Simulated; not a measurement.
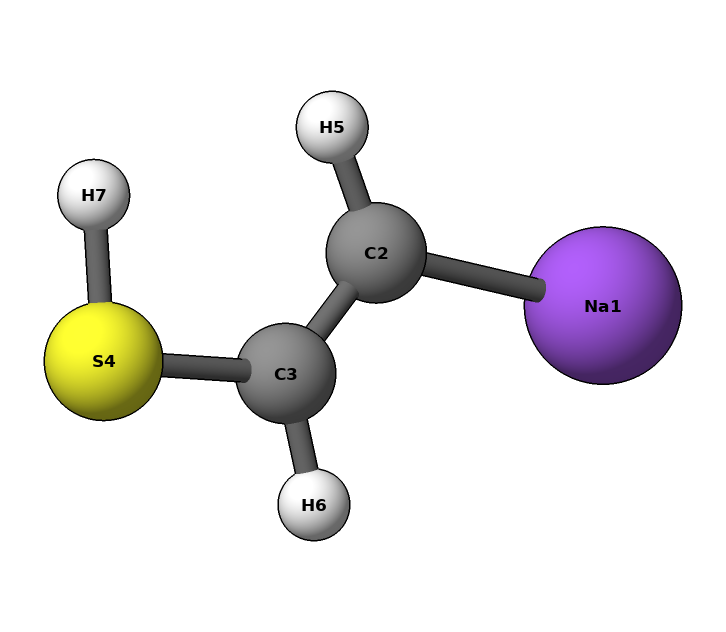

The questions are on Mulliken charges. The computed structure is the end point of a PBE-D4/def2-SVP optimisation. No frequency run is at hand to confirm it as a minimum. Method: RKS PBE-D4/def2-SVP.

Give the Mulliken charges atom by atom.

```json
{"atom": "Na1", "value (e)": "0.52"}
{"atom": "C2", "value (e)": "−0.34"}
{"atom": "C3", "value (e)": "−0.16"}
{"atom": "S4", "value (e)": "−0.10"}
{"atom": "H5", "value (e)": "−0.01"}
{"atom": "H6", "value (e)": "0.04"}
{"atom": "H7", "value (e)": "0.06"}
```

Mulliken values depend strongly on the basis set and can even reverse the polarity of a bond.

The run behind this (7 atoms in its input) took 9.5 s on 2 threads of Arm Neoverse V2. The host was shared, and the program was a development build.
